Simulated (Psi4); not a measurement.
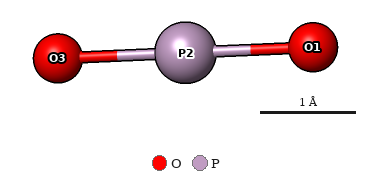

*The structure as given in the input (ball-and-stick view, seen at a tilt; atoms are numbered from 1 in the order of the input).*

**PO₂ (charge +1): polarizability calculation**

- system: PO₂, charge +1, SMILES O=[P+]=O
- method: PBE0/cc-pVQZ, RKS (Psi4 1.11)

The geometry comes from this level: GFN2-xTB.

Input (job.py):
```python
import psi4

psi4.set_memory('1600 MB')
psi4.set_num_threads(1)
psi4.set_output_file('run.log', False)

m = psi4.geometry("""
1 1
O      0.792290     1.025900     0.548180
P      0.000230    -0.000210     0.000340
O     -0.792520    -1.025690    -0.548520
units angstrom
symmetry c1
""")

psi4.set_options(dict(basis='cc-pVQZ', puream=True, scf_type='df', dft_radial_points=99, dft_spherical_points=590))

energy_value = psi4.properties('PBE0', properties=['dipole_polarizabilities'])
print(f'total energy {energy_value:.8f} hartree = {energy_value * 27.211386:.5f} eV')
for k, v in sorted(psi4.core.scalar_variables().items()):
    print(f'{k:45s} {v:18.10f}')
```

Machine: 1 thread of Intel Xeon (Granite Rapids), 64 GiB of memory available, shared host.

Run as:
```bash
python job.py
```

Log:
```
er,

    h
    h
    h

    -----------------------------------------------------------------------

    Memory:     1.5 GiB
    Threads:    1
                ecpint, einsums, f̶o̶r̶t̶e̶, gauxc, gcp, g̶d̶m̶a̶, geometric, g̶p̶u̶_̶d̶f̶c̶c̶,
                i̶n̶t̶e̶g̶r̶a̶t̶o̶r̶x̶x̶, i̶p̶i̶, libefp, m̶d̶i̶, m̶p̶2̶d̶, m̶r̶c̶c̶, ooo,
                o̶p̶e̶n̶f̶e̶r̶m̶i̶o̶n̶p̶s̶i̶4̶, pcmsolver, p̶s̶i̶4̶f̶o̶c̶k̶c̶i̶, p̶s̶i̶x̶a̶s̶,
                p̶y̶e̶i̶n̶s̶u̶m̶s̶, r̶e̶s̶p̶, s̶i̶m̶i̶n̶t̶, s̶n̶s̶m̶p̶2̶,
                v̶2̶r̶d̶m̶_̶c̶a̶s̶s̶c̶f̶

   => Loading Basis Set <=

    Name: CC-PVQZ
    Role: ORBITAL
    Keyword: BASIS

         ---------------------------------------------------------
                                   SCF
                              RKS Reference
                        1 Threads,   1525 MiB Core
         ---------------------------------------------------------

  ==> Geometry <==

    Molecular point group: c1
    Full point group: Cs

    Geometry (in Angstrom), charge = 1, multiplicity = 1:

       Center              X                  Y                   Z               Mass
    ------------   -----------------  -----------------  -----------------  -----------------
         O           -0.933131373916     1.053512477720    -0.000000000000    15.994914619570
         P           -0.000310596628    -0.000164341214    -0.000000000000    30.973761998420
         O            0.933732836709    -1.053194234968     0.000000000000    15.994914619570

  Running in c1 symmetry.

  Rotational constants: A = 2371723.91291  B =      0.26603  C =      0.26603 [cm^-1]
  Rotational constants: A = 71102494154.91206  B =   7975.42711  C =   7975.42622 [MHz]
  Nuclear repulsion =  102.269076955648416

  Charge       = 1
  Multiplicity = 1
  Electrons    = 30
  Nalpha       = 15
  Nbeta        = 15

  ==> Algorithm <==

  SCF Algorithm Type is DF.
  DIIS enabled.
  MOM disabled.
  Fractional occupation disabled.
  Guess Type is SAD.
  Energy threshold   = 1.00e-06
  Density threshold  = 1.00e-06
  Integral threshold = 1.00e-12

  ==> Primary Basis <==

  Basis Set: CC-PVQZ
    Blend: CC-PVQZ
    Number of shells: 47
    Number of basis functions: 169
    Number of Cartesian functions: 214
    Spherical Harmonics?: true
    Max angular momentum: 4

  ==> DFT Potential <==

   => LibXC <=

    Version 7.1.2

   => Composite Functional: PBE0 <=

    PBE0 Hyb-GGA Exchange-Correlation Functional

    Deriv               =              1
    GGA                 =           TRUE
    Meta                =          FALSE

    Exchange Hybrid     =           TRUE
    MP2 Hybrid          =          FALSE

   => Exchange Functionals <=

    0.7500   Perdew, Burke & Ernzerhof

   => Exact (HF) Exchange <=

    0.2500               HF

   => Correlation Functionals <=

    1.0000   Perdew, Burke & Ernzerhof

   => LibXC Density Thresholds  <==

    XC_HYB_GGA_XC_PBEH:  1.00E-15

   => Molecular Quadrature <=

    Radial Scheme          =       TREUTLER
    Pruning Scheme         =           NONE
    Nuclear Scheme         =       TREUTLER

    Blocking Scheme        =         OCTREE
    BS radius alpha        =              1
    Pruning alpha          =              1
    Radial Points          =             99
    Spherical Points       =            590
    Total Points           =         168260
    Total Blocks           =           1307
    Max Points             =            256
    Max Functions          =            169
    Weights Tolerance      =       1.00E-15

   => Loading Basis Set <=

    Name: (CC-PVQZ AUX)
    Role: JKFIT
    Keyword: DF_BASIS_SCF

  ==> Integral Setup <==

  DFHelper Memory: AOs need 0.082 GiB; user supplied 0.488 GiB.
  SCF_SUBTYPE=INCORE selected. In-core MEM_DF algorithm will be used.
  Using in-core AOs.

  ==> MemDFJK: Density-Fitted J/K Matrices <==

    J tasked:                   Yes
    K tasked:                   Yes
    wK tasked:                   No
    Memory [MiB]:               499
    Algorithm:                 Core
    Schwarz Cutoff:           1E-12
    Mask sparsity (%):       3.1371
    Fitting Condition:        1E-10

   => Auxiliary Basis Set <=

  Basis Set: (CC-PVQZ AUX)
    Blend: CC-PVQZ-JKFIT
    Number of shells: 96
    Number of basis functions: 360
    Number of Cartesian functions: 475
    Spherical Harmonics?: true
    Max angular momentum: 5

  Cached 100.0% of DFT collocation blocks in 0.629 [GiB].

  Minimum eigenvalue in the overlap matrix is 1.5874583234E-04.
  Reciprocal condition number of the overlap matrix is 2.9963596009E-05.
    Using symmetric orthogonalization.

  ==> Pre-Iterations <==

  SCF Guess: Superposition of Atomic Densities via on-the-fly atomic UHF (no occupation information).

   -------------------------
    Irrep   Nso     Nmo
   -------------------------
     A        169     169
   -------------------------
    Total     169     169
   -------------------------

  ==> Iterations <==

                           Total Energy        Delta E     RMS |[F,P]|

   @DF-RKS iter SAD:  -491.37149452534976   -4.91371e+02   0.00000e+00
   @DF-RKS iter   1:  -490.94068022601107    4.30814e-01   4.86189e-03 ADIIS/DIIS
   @DF-RKS iter   2:  -490.02175941773379    9.18921e-01   1.01998e-02 ADIIS/DIIS
   @DF-RKS iter   3:  -491.19468891429472   -1.17293e+00   3.41747e-04 ADIIS/DIIS
   @DF-RKS iter   4:  -491.19543502498954   -7.46111e-04   1.25319e-04 ADIIS/DIIS
   @DF-RKS iter   5:  -491.19559425825412   -1.59233e-04   2.89390e-05 DIIS
   @DF-RKS iter   6:  -491.19559474405435   -4.85800e-07   2.74211e-05 DIIS
   @DF-RKS iter   7:  -491.19560288270236   -8.13865e-06   3.60744e-06 DIIS
   @DF-RKS iter   8:  -491.19560301993539   -1.37233e-07   1.41532e-07 DIIS
  Energy and wave function converged.

  ==> Post-Iterations <==

   Electrons on quadrature grid:
      Ntotal   =   30.0000000393 ; deviation = 3.930e-08

    Orbital Energies [Eh]
    ---------------------

    Doubly Occupied:

       1A    -77.709709     2A    -19.602376     3A    -19.602353
       4A     -7.083267     5A     -5.221792     6A     -5.221792
       7A     -5.214801     8A     -1.449116     9A     -1.402482
      10A     -0.876160    11A     -0.784887    12A     -0.784887
      13A     -0.783897    14A     -0.718275    15A     -0.718275

    Virtual:

      16A     -0.457785    17A     -0.346539    18A     -0.346539
      19A     -0.087321    20A     -0.087321    21A     -0.078934
      22A     -0.076947    23A     -0.055181    24A     -0.055181
      25A      0.099753    26A      0.148777    27A      0.148779
      28A      0.164196    29A      0.216598    30A      0.216598
      31A      0.288752    32A      0.288752    33A      0.297488
      34A      0.441465    35A      0.441465    36A      0.475109
      37A      0.530012    38A      0.530012    39A      0.542663
      40A      0.542663    41A      0.580851    42A      0.610246
      43A      0.658893    44A      0.658893    45A      0.712618
      46A      0.712618    47A      0.845798    48A      0.856372
      49A      0.856372    50A      0.906699    51A      0.923907
      52A      0.923907    53A      1.189959    54A      1.189959
      55A      1.259924    56A      1.275733    57A      1.372662
      58A      1.372662    59A      1.404100    60A      1.404100
      61A      1.585574    62A      2.035695    63A      2.045665
      64A      2.045775    65A      2.077126    66A      2.077126
      67A      2.105441    68A      2.105441    69A      2.197688
      70A      2.197688    71A      2.204039    72A      2.204039
      73A      2.206000    74A      2.213030    75A      2.213030
      76A      2.215754    77A      2.215754    78A      2.352584
      79A      2.352584    80A      2.396213    81A      2.396214
      82A      2.561871    83A      2.779629    84A      2.779630
      85A      2.800801    86A      2.832418    87A      2.832418
      88A      2.892671    89A      2.892676    90A      2.915854
      91A      3.078221    92A      3.078221    93A      3.264487
      94A      3.264487    95A      3.326925    96A      3.502477
      97A      3.502477    98A      3.716879    99A      3.716879
     100A      3.857515   101A      3.887794   102A      3.955499
     103A      3.955501   104A      3.985652   105A      3.985653
     106A      4.033331   107A      4.033332   108A      4.091475
     109A      4.091475   110A      4.497745   111A      4.604232
     112A      4.782525   113A      5.089763   114A      5.459309
     115A      5.459311   116A      5.556721   117A      5.556724
     118A      8.489603   119A      8.489603   120A      8.513717
     121A      8.513720   122A      8.519571   123A      8.519573
     124A      8.606457   125A      8.606457   126A      8.655732
     127A      8.655732   128A      8.844177   129A      8.844177
     130A      8.887608   131A      8.944357   132A      8.944357
     133A      9.007367   134A      9.007367   135A      9.038410
     136A      9.560964   137A      9.560965   138A      9.974303
     139A      9.996376   140A      9.996376   141A     10.391240
     142A     10.586968   143A     10.597813   144A     10.597813
     145A     10.636589   146A     10.636589   147A     10.800783
     148A     10.800784   149A     11.097784   150A     11.097785
     151A     11.513866   152A     11.513867   153A     11.603119
     154A     11.603122   155A     11.631552   156A     11.631559
     157A     11.657580   158A     11.691310   159A     11.728857
     160A     11.728864   161A     11.997534   162A     11.997535
     163A     12.139924   164A     12.862251   165A     12.862254
     166A     14.557313   167A     16.115200   168A     40.526567
     169A     41.483611

    Final Occupation by Irrep:
              A
    DOCC [    15 ]
    NA   [    15 ]
    NB   [    15 ]

  @DF-RKS Final Energy:  -491.19560301993539

   => Energetics <=

    Nuclear Repulsion Energy =            102.2690769556484156
    One-Electron Energy =                -871.1704306720812383
    Two-Electron Energy =                 307.8561099421347649
    DFT Exchange-Correlation Energy =     -30.1503592456373433
    Empirical Dispersion Energy =           0.0000000000000000
    VV10 Nonlocal Energy =                  0.0000000000000000
    Total Energy =                       -491.1956030199353904

Computation Completed

Properties will be evaluated at   0.000000,   0.000000,   0.000000 [a0]

Properties computed using the PBE0 density matrix

 Multipole Moments:

 ------------------------------------------------------------------------------------
     Multipole            Electronic (a.u.)      Nuclear  (a.u.)        Total (a.u.)
 ------------------------------------------------------------------------------------

 L = 1.  Multiply by 2.5417464519 to convert [e a0] to [Debye]
 Dipole X            :         -0.0013054            0.0002887           -0.0010167
 Dipole Y            :         -0.0007716            0.0001527           -0.0006188
 Dipole Z            :         -0.0000000            0.0000000           -0.0000000
 Magnitude           :                                                    0.0011902

 ------------------------------------------------------------------------------------

         ---------------------------------------------------------
                       CPSCF Linear Response Solver
         ---------------------------------------------------------

   ==> Requested Responses <==

    Dipole polarizabilities

   ==> Coupled-Perturbed RKS Solver <==

    Maxiter             =         100
    Convergence         =   1.000E-06
    Number of equations =           3
   -----------------------------------------------------
     Iter   Residual RMS      Max RMS  Remain  Time [s]
   -----------------------------------------------------
    Guess      3.423e+00    3.927e+00       3         2
        1      1.287e+00    1.622e+00       3         3
        2      3.172e-01    4.310e-01       3         5
        3      6.278e-02    8.852e-02       3         7
        4      9.607e-03    1.386e-02       3         9
        5      2.996e-03    5.536e-03       3        11
        6      1.273e-03    2.043e-03       3        13
        7      2.993e-04    4.657e-04       2        15
        8      2.692e-05    4.072e-05       2        16
        9      4.387e-06    6.557e-06       2        17
       10      9.627e-07    1.278e-06       2        19
       11      2.030e-07    1.037e-07       0        20
   -----------------------------------------------------

    Solver has converged.

   ==> Response Properties <==

    => Dipole polarizabilities <=

              X          Y          Z
    ----- ---------- ---------- ----------
      X     22.12711   -7.35630    0.00000
      Y     -7.35630   23.90969   -0.00000
      Z      0.00000   -0.00000   15.60829

	total time  =         27 seconds =       0.45 minutes
```

Standard output:
```
total energy -491.19560302 hartree = -13366.11316 eV
CURRENT ENERGY                                   -491.1956030199
CURRENT REFERENCE ENERGY                         -491.1956030199
DD SOLVATION ENERGY                                 0.0000000000
DFT FUNCTIONAL TOTAL ENERGY                      -491.1956030199
DFT TOTAL ENERGY                                 -491.1956030199
DFT VV10 ENERGY                                     0.0000000000
DFT XC ENERGY                                     -30.1503592456
DIPOLE POLARIZABILITY XX                           22.1271099645
DIPOLE POLARIZABILITY XY                           -7.3563014143
DIPOLE POLARIZABILITY XZ                            0.0000000018
DIPOLE POLARIZABILITY YX                           -7.3563014358
DIPOLE POLARIZABILITY YY                           23.9096870053
DIPOLE POLARIZABILITY YZ                           -0.0000000021
DIPOLE POLARIZABILITY ZX                            0.0000000000
DIPOLE POLARIZABILITY ZY                           -0.0000000000
DIPOLE POLARIZABILITY ZZ                           15.6082946188
GRID ELECTRONS ALPHA                               15.0000000196
GRID ELECTRONS BETA                                15.0000000196
GRID ELECTRONS TOTAL                               30.0000000393
NUCLEAR REPULSION ENERGY                          102.2690769556
ONE-ELECTRON ENERGY                              -871.1704306721
PCM POLARIZATION ENERGY                             0.0000000000
PE ENERGY                                           0.0000000000
SCF ITERATION ENERGY                             -491.1956030199
SCF ITERATIONS                                      8.0000000000
SCF TOTAL ENERGY                                 -491.1956030199
TWO-ELECTRON ENERGY                               307.8561099421
XC GRID RADIAL POINTS                              99.0000000000
XC GRID SPHERICAL POINTS                          590.0000000000
XC GRID TOTAL POINTS                           168260.0000000000
```

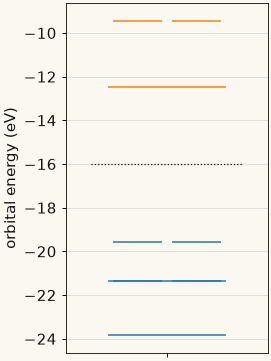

*Orbital energies near the frontier; the dotted line parts filled from empty levels, and levels within 0.02 eV of each other stand side by side.*

Highest filled −19.55 eV, lowest empty −12.46 eV, 7.09 eV apart.

Results in brief:

- outcome: converged
- total energy: −491.195603 hartree
- basis functions: 169
- HOMO: −19.55 eV
- LUMO: −12.46 eV
- wall time: 28 s
- peak memory: 1 GiB
